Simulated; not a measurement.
# Counting the atoms in a cell of Li₃SBr

Li₃SBr (space group Pm3̄m, No. 221), a = 4.520 Å. This is the relaxed structure, by LDA.

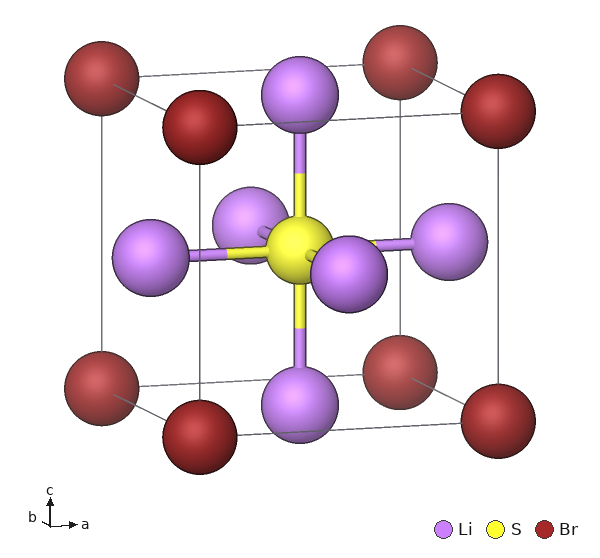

The picture shows more atoms than one cell owns: a corner is shared by eight cells, an edge by four and a face by two. That gives:

| element | place | drawn | share of each | atoms |
| --- | --- | --- | --- | --- |
| Li | on a face | 6 | 1/2 | 3 |
| S | inside | 1 | 1 | 1 |
| Br | at a corner | 8 | 1/8 | 1 |

So the cell holds 3 Li, 1 S and 1 Br, which is one formula unit of Li₃SBr.

Its volume is 92.34 Å³ and the atoms in it weigh 132.78 u, so the density is 132.78 × 1.6605 / 92.34 = 2.39 g/cm³.

This arrangement was built for the calculation; it isn't taken from a measured crystal.

Run time: 0.98 s on 4 threads of AMD EPYC 9R45 (Zen 5), shared host (cell relaxation, LDA, Li3SBr, 5 atoms, k-mesh 6×6×6, cutoff 420 eV).
